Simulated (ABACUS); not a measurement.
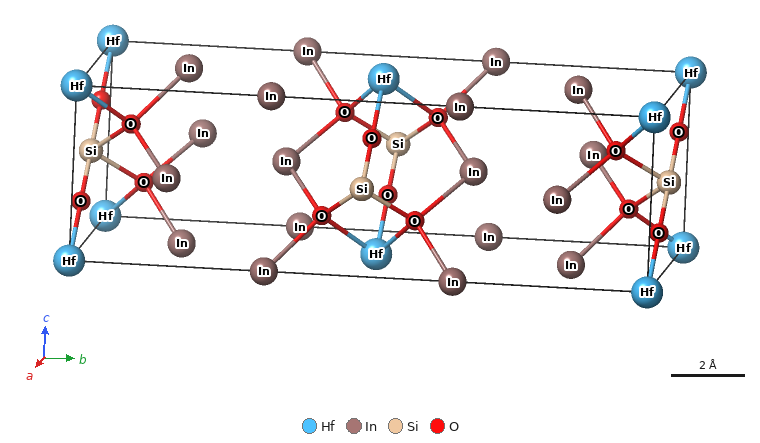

The structure as given in the input (ball-and-stick view of the cell 2 times as large as that of the calculation, set on its symmetry axes, seen slightly off an axis). An atom can appear more than once, as a periodic image. Near neighbours in the periodic cell (some may lie outside the picture): Hf has 6 O at 2.03 to 2.13 Å; In has 2 O at 2.30 to 2.31 Å; Si has 6 O at 1.72 to 1.89 Å; O has 1 Hf at 2.03 Å and 1 Si at 1.72 Å; O has 1 Hf at 2.13 Å, 2 In at 2.30 to 2.31 Å and 1 Si at 1.89 Å.

# Band-structure run, with input and output: HfIn$_{4}$SiO$_{6}$ (part 1 of 2)

System: HfIn$_{4}$SiO$_{6}$ (C2/m, 12 atoms in the cell).
Method: Kohn-Sham DFT of a periodic cell, WC, SG15 ONCV 1.2 PBE, no spin polarisation (ABACUS 3.10.1).

The structure was built on a prototype by a generator; it need not be a known phase. It belongs to a series of runs on one base structure; here: bands on the converged density.

**Input**
```
INPUT_PARAMETERS
suffix              HfIn4SiO6
calculation         nscf
basis_type          lcao
pseudo_dir          ./
orbital_dir         ./
symmetry            -1
dft_functional      wc
ecutwfc             100.0
pseudo_rcut         7
nspin               1
nbands              77
ks_solver           genelpa
smearing_method     fd
smearing_sigma      0.00367493
scf_thr             1e-07
scf_nmax            100
mixing_type         broyden
mixing_beta         0.7
init_chg            file
out_band            1
```

**File STRU**
```
ATOMIC_SPECIES
Hf 178.4900 Hf_ONCV_PBE-1.2.upf
In 114.8180 In_ONCV_PBE-1.2.upf
Si 28.0850 Si_ONCV_PBE-1.2.upf
O 15.9990 O_ONCV_PBE-1.2.upf

NUMERICAL_ORBITAL
Hf_confined-atom_8au_3s2p2d2f.orb
In_confined-atom_8au_2s2p2d.orb
Si_confined-atom_7au_2s2p1d.orb
O_confined-atom_6au_2s2p1d.orb

LATTICE_CONSTANT
1.8897261246

LATTICE_VECTORS
2.4141800000 -8.1294700000 -0.0036100000
2.4141800000 8.1294700000 -0.0036100000
-0.9887200000 0.0000000000 4.7307200000

ATOMIC_POSITIONS
Cartesian

Hf
0.0
1
0.0000000000 0.0000000000 0.0000000000 1 1 1

In
0.0
4
2.4141800000 -2.6536215974 -0.0036100000 1 1 1
1.9198200000 5.4960094882 2.3617500000 1 1 1
2.4141800000 2.6536215974 -0.0036100000 1 1 1
1.9198200000 -5.4960094882 2.3617500000 1 1 1

Si
0.0
1
1.9198200000 0.0000000000 2.3617500000 1 1 1

O
0.0
6
3.2588375116 0.0000000000 1.2744340846 1 1 1
0.5808024884 0.0000000000 3.4490659154 1 1 1
1.0613415812 1.3104705640 1.3041092378 1 1 1
2.7782984188 1.3104705640 3.4193907622 1 1 1
2.7782984188 -1.3104705640 3.4193907622 1 1 1
1.0613415812 -1.3104705640 1.3041092378 1 1 1
```

**File KPT**
```
K_POINTS
14
Line
0.00000000 0.00000000 0.00000000 6 // G
-0.27204732 -0.27204732 0.00909399 6 // Y
-0.31470698 -0.31470698 0.42357104 6 // F
-0.22938766 -0.22938766 0.59461695 6 // H
0.00000000 0.00000000 0.50000000 6 // Z
-0.50000000 0.50000000 0.50000000 6 // I
-0.68529302 0.31470698 0.57642896 1 // F1
-0.77061234 0.22938766 0.40538305 6 // H1
-0.72795268 0.27204732 -0.00909399 6 // Y1
-0.50000000 0.50000000 0.00000000 6 // X
0.00000000 0.00000000 0.00000000 6 // G
-0.50000000 0.00000000 0.00000000 1 // N
-0.50000000 0.00000000 0.50000000 6 // M
0.00000000 0.00000000 0.00000000 1 // G
```

Hardware: 8 threads of Intel Xeon @ 2.60GHz (Ice Lake), 24 GiB of memory available, shared host.

Launch command:
```bash
OMP_NUM_THREADS=1 mpirun -np 8 abacus > log
```

**The program's output**
```
ABACUS v3.10.1

               Atomic-orbital Based Ab-initio Computation at UStc

 ------------------------------------------------------------------------------------

 READING GENERAL INFORMATION
                           global_out_dir = OUT.HfIn4SiO6/
                           global_in_card = INPUT
                               pseudo_dir = ./
                              orbital_dir = ./
                                    DSIZE = 8
                                    GSIZE = 1

 READING UNITCELL INFORMATION
                                    ntype = 4
                  lattice constant (Bohr) = 1.88973
              lattice constant (Angstrom) = 1

 READING ATOM TYPE 1
                               atom label = Hf
                      L=0, number of zeta = 3
                      L=1, number of zeta = 2
                      L=2, number of zeta = 2
                      L=3, number of zeta = 2
             number of atom for this type = 1

 READING ATOM TYPE 2
                               atom label = In
                      L=0, number of zeta = 2
                      L=1, number of zeta = 2
                      L=2, number of zeta = 2
             number of atom for this type = 4

 READING ATOM TYPE 3
                               atom label = Si
                      L=0, number of zeta = 2
                      L=1, number of zeta = 2
                      L=2, number of zeta = 1
             number of atom for this type = 1

 READING ATOM TYPE 4
                               atom label = O
                      L=0, number of zeta = 2
                      L=1, number of zeta = 2
                      L=2, number of zeta = 1
             number of atom for this type = 6

                        TOTAL ATOM NUMBER = 12
CARTESIAN COORDINATES ( UNIT =       1.889726124600 Bohr ).
    atom                   x                   y                   z     mag                  vx                  vy                  vz
tauc_Hf1            0.0000000000        0.0000000000        0.0000000000  0.0000        0.0000000000        0.0000000000        0.0000000000
tauc_In1            2.4141800000       -2.6536215974       -0.0036100000  0.0000        0.0000000000        0.0000000000        0.0000000000
tauc_In2            1.9198200000        5.4960094882        2.3617500000  0.0000        0.0000000000        0.0000000000        0.0000000000
tauc_In3            2.4141800000        2.6536215974       -0.0036100000  0.0000        0.0000000000        0.0000000000        0.0000000000
tauc_In4            1.9198200000       -5.4960094882        2.3617500000  0.0000        0.0000000000        0.0000000000        0.0000000000
tauc_Si1            1.9198200000        0.0000000000        2.3617500000  0.0000        0.0000000000        0.0000000000        0.0000000000
tauc_O1            3.2588375116        0.0000000000        1.2744340846  0.0000        0.0000000000        0.0000000000        0.0000000000
tauc_O2            0.5808024884        0.0000000000        3.4490659154  0.0000        0.0000000000        0.0000000000        0.0000000000
tauc_O3            1.0613415812        1.3104705640        1.3041092378  0.0000        0.0000000000        0.0000000000        0.0000000000
tauc_O4            2.7782984188        1.3104705640        3.4193907622  0.0000        0.0000000000        0.0000000000        0.0000000000
tauc_O5            2.7782984188       -1.3104705640        3.4193907622  0.0000        0.0000000000        0.0000000000        0.0000000000
tauc_O6            1.0613415812       -1.3104705640        1.3041092378  0.0000        0.0000000000        0.0000000000        0.0000000000

                          Volume (Bohr^3) = 1252.71
                             Volume (A^3) = 185.632

 Lattice vectors: (Cartesian coordinate: in unit of a_0)
             +2.41418            -8.12947            -0.00361
             +2.41418            +8.12947            -0.00361
             -0.98872                  +0            +4.73072
 Reciprocal vectors: (Cartesian coordinate: in unit of 2 pi/a_0)
            +0.207174          -0.0615046          +0.0432994
            +0.207174          +0.0615046          +0.0432994
         +0.000316188                  -0            +0.21145
 The esolver type has been set to : ksdft_lcao

                PAO radial cut off (Bohr) = 7

 Read in pseudopotential file is Hf_ONCV_PBE-1.2.upf
                     pseudopotential type = NC
          exchange-correlation functional = PBE
                 nonlocal core correction = 0
                        valence electrons = 26
                                     lmax = 3
                           number of zeta = 0
                     number of projectors = 8
                           L of projector = 0
                           L of projector = 0
                           L of projector = 1
                           L of projector = 1
                           L of projector = 2
                           L of projector = 2
                           L of projector = 3
                           L of projector = 3
 XC functional updated to : wc
          exchange-correlation functional = WC
                PAO radial cut off (Bohr) = 7

 Read in pseudopotential file is In_ONCV_PBE-1.2.upf
                     pseudopotential type = NC
          exchange-correlation functional = PBE
                 nonlocal core correction = 0
                        valence electrons = 13
                                     lmax = 2
                           number of zeta = 0
                     number of projectors = 6
                           L of projector = 0
                           L of projector = 0
                           L of projector = 1
                           L of projector = 1
                           L of projector = 2
                           L of projector = 2
 XC functional updated to : wc
          exchange-correlation functional = WC
                PAO radial cut off (Bohr) = 7

 Read in pseudopotential file is Si_ONCV_PBE-1.2.upf
                     pseudopotential type = NC
          exchange-correlation functional = PBE
                 nonlocal core correction = 0
                        valence electrons = 4
                                     lmax = 1
                           number of zeta = 0
                     number of projectors = 4
                           L of projector = 0
                           L of projector = 0
                           L of projector = 1
                           L of projector = 1
 XC functional updated to : wc
          exchange-correlation functional = WC
                PAO radial cut off (Bohr) = 7

 Read in pseudopotential file is O_ONCV_PBE-1.2.upf
                     pseudopotential type = NC
          exchange-correlation functional = PBE
                 nonlocal core correction = 0
                        valence electrons = 6
                                     lmax = 1
                           number of zeta = 0
                     number of projectors = 4
                           L of projector = 0
                           L of projector = 0
                           L of projector = 1
                           L of projector = 1
 XC functional updated to : wc
          exchange-correlation functional = WC
     initial pseudo atomic orbital number = 0

 SETUP THE ELECTRONS NUMBER
            electron number of element Hf = 26
      total electron number of element Hf = 26
            electron number of element In = 13
      total electron number of element In = 52
            electron number of element Si = 4
      total electron number of element Si = 4
             electron number of element O = 6
       total electron number of element O = 36
            AUTOSET number of electrons:  = 118
                           occupied bands = 59
                                   NLOCAL = 196
                                   NBANDS = 77
                                   NBANDS = 77
                                   NLOCAL = 196

%%%%%%%%%%%%%%%%%%%%%%%%%%%%%%%%%%%%%%%%%%%%%%%%%%%%%%%%%%%%%%%%%%%%%%%%%%%%%%%%%%%%%%%%%%%%%%%%%%%%%%%%%%
 Warning: the number of valence electrons in pseudopotential > 4 for Hf: [Xe] 4f14 5d2 6s2
 Warning: the number of valence electrons in pseudopotential > 3 for In: [Kr] 4d10 5s2 5p1
 Pseudopotentials with additional electrons can yield (more) accurate outcomes, but may be less efficient.
 If you're confident that your chosen pseudopotential is appropriate, you can safely ignore this warning.
%%%%%%%%%%%%%%%%%%%%%%%%%%%%%%%%%%%%%%%%%%%%%%%%%%%%%%%%%%%%%%%%%%%%%%%%%%%%%%%%%%%%%%%%%%%%%%%%%%%%%%%%%%

 SETUP THE PLANE WAVE BASIS
 energy cutoff for charge/potential (unit:Ry) = 400
            fft grid for charge/potential = [ 108, 108, 60 ]
                        fft grid division = [ 4, 4, 4 ]
        big fft grid for charge/potential = [ 27, 27, 15 ]
                                     nbxx = 1458
                                     nrxx = 93312

 SETUP PLANE WAVES FOR CHARGE/POTENTIAL
                    number of plane waves = 169111
                         number of sticks = 4453

 PARALLEL PW FOR CHARGE/POTENTIAL
     PROC   COLUMNS(POT)             PW
        1            556          21139
        2            556          21139
        3            556          21139
        4            556          21139
        5            556          21139
        6            558          21139
        7            558          21139
        8            557          21138
 --------------- sum -------------------
        8           4453         169111
                            number of |g| = 17682
                                  max |g| = 36.1808
                                  min |g| = 0.0605251

----------- Double Check Mixing Parameters Begin ------------
mixing_type: broyden
mixing_beta: 0.7
mixing_gg0: 1
mixing_gg0_min: 0.1
mixing_ndim: 8
----------- Double Check Mixing Parameters End ------------

 SETUP K-POINTS
                                    nspin = 1
                                   nkstot = 69
K-POINTS DIRECT COORDINATES
 KPOINTS    DIRECT_X    DIRECT_Y    DIRECT_Z  WEIGHT
       1  0.00000000  0.00000000  0.00000000  1.0000
       2 -0.04534122 -0.04534122  0.00151567  1.0000
       3 -0.09068244 -0.09068244  0.00303133  1.0000
       4 -0.13602366 -0.13602366  0.00454699  1.0000
       5 -0.18136488 -0.18136488  0.00606266  1.0000
       6 -0.22670610 -0.22670610  0.00757833  1.0000
       7 -0.27204732 -0.27204732  0.00909399  1.0000
       8 -0.27915726 -0.27915726  0.07817350  1.0000
       9 -0.28626721 -0.28626721  0.14725301  1.0000
      10 -0.29337715 -0.29337715  0.21633252  1.0000
      11 -0.30048709 -0.30048709  0.28541202  1.0000
      12 -0.30759704 -0.30759704  0.35449153  1.0000
      13 -0.31470698 -0.31470698  0.42357104  1.0000
      14 -0.30048709 -0.30048709  0.45207869  1.0000
      15 -0.28626721 -0.28626721  0.48058634  1.0000
      16 -0.27204732 -0.27204732  0.50909399  1.0000
      17 -0.25782743 -0.25782743  0.53760165  1.0000
      18 -0.24360755 -0.24360755  0.56610930  1.0000
      19 -0.22938766 -0.22938766  0.59461695  1.0000
      20 -0.19115638 -0.19115638  0.57884746  1.0000
      21 -0.15292511 -0.15292511  0.56307797  1.0000
      22 -0.11469383 -0.11469383  0.54730848  1.0000
      23 -0.07646255 -0.07646255  0.53153898  1.0000
      24 -0.03823128 -0.03823128  0.51576949  1.0000
      25  0.00000000  0.00000000  0.50000000  1.0000
      26 -0.08333333  0.08333333  0.50000000  1.0000
      27 -0.16666667  0.16666667  0.50000000  1.0000
      28 -0.25000000  0.25000000  0.50000000  1.0000
      29 -0.33333333  0.33333333  0.50000000  1.0000
      30 -0.41666667  0.41666667  0.50000000  1.0000
[... 39 further k points ...]

           k-point number in this process = 69
       minimum distributed K point number = 69

[... K-POINTS CARTESIAN COORDINATES: 69 rows ...]

[... K-POINTS DIRECT COORDINATES: 69 rows ...]

 SETUP PLANE WAVES FOR WAVE FUNCTIONS
     energy cutoff for wavefunc (unit:Ry) = 100
              fft grid for wave functions = [ 108, 108, 60 ]
                    number of plane waves = 24403
                         number of sticks = 1229

 PARALLEL PW FOR WAVE FUNCTIONS
     PROC   COLUMNS(POT)             PW
        1            154           3051
        2            154           3051
        3            153           3050
        4            153           3050
        5            154           3050
        6            154           3050
        7            153           3050
        8            154           3051
 --------------- sum -------------------
        8           1229          24403

 SET NONLOCAL PSEUDOPOTENTIAL PROJECTORS
 SET NONLOCAL PSEUDOPOTENTIAL PROJECTORS
 SET NONLOCAL PSEUDOPOTENTIAL PROJECTORS
 SET NONLOCAL PSEUDOPOTENTIAL PROJECTORS
 max number of nonlocal projetors among all species is 8

 -------------------------------------------
 NONSELF-CONSISTENT
 -------------------------------------------

 SETUP SEARCHING RADIUS FOR PROGRAM TO SEARCH ADJACENT ATOMS
                  longest orb rcut (Bohr) = 8
   longest nonlocal projector rcut (Bohr) = 3.64
                     search radius (Bohr) = 23.3
              searching radius is (Bohr)) = 23.3
         searching radius unit is (Bohr)) = 1.89
                         PeriodicBoundary = 1
                        Radius(unit:lat0) = 12.3
                                   glayer = [ 4, 4, 4 ]
                             glayer_minus = [ 3, 3, 3 ]

Find the coordinate range of the input atom(unit:lat0).
                                  min_tau = [ -17.5, -54.3, -14.2 ]
                                  max_tau = [ 20.7, 54.3, 17.7 ]
                                BoxNumber = [ 7, 7, 7 ]

 SETUP EXTENDED REAL SPACE GRID FOR GRID INTEGRATION
                          real space grid = [ 108, 108, 60 ]
                 big cell numbers in grid = [ 27, 27, 15 ]
             meshcell numbers in big cell = [ 4, 4, 4 ]
                        extended fft grid = [ 26, 26, 14 ]
                dimension of extened grid = [ 80, 80, 44 ]
                            UnitCellTotal = 27
              Atom number in sub-FFT-grid = 12
    Local orbitals number in sub-FFT-grid = 196
                                ParaV.nnr = 99119
                                 init_chg = file
 try to read charge from file
 Read in the charge density: OUT.HfIn4SiO6//HfIn4SiO6-CHARGE-DENSITY.restart

 LCAO ALGORITHM --------------- ION=   1  ELEC=   1--------------------------------
[... levels at 69 k points of this process ...]

 Density error is 0.00000000000
----------------------------------------------------------
     Energy           Rydberg                 eV
----------------------------------------------------------
 E_KohnSham     -1064.9145209351     -14488.9053676582
 E_KS(sigma->0) -1064.9139491008     -14488.8975874531
 E_Harris       -1064.9145209351     -14488.9053676582
 E_band         -7.6889244779        -104.6131843910
 E_one_elec     -572.7172549211      -7792.2180098459
 E_Hartree      372.7834079729       5071.9784682901
 E_xc           -138.2464365719      -1880.9392655728
 E_Ewald        -726.7330937464      -9887.7110001195
 E_entropy(-TS) -0.0011436686        -0.0155604101
 E_descf        0.0000000000         0.0000000000
 E_exx          0.0000000000         0.0000000000
 E_Fermi        0.8521270097         11.5937827522
----------------------------------------------------------
```

Run time: the ABACUS run behind this (12 atoms in its input, one SCF iteration) took 3.9 s on 8 MPI ranks of Intel Xeon at 2.6 GHz (Ice Lake). The machine was shared, so the time is rough.
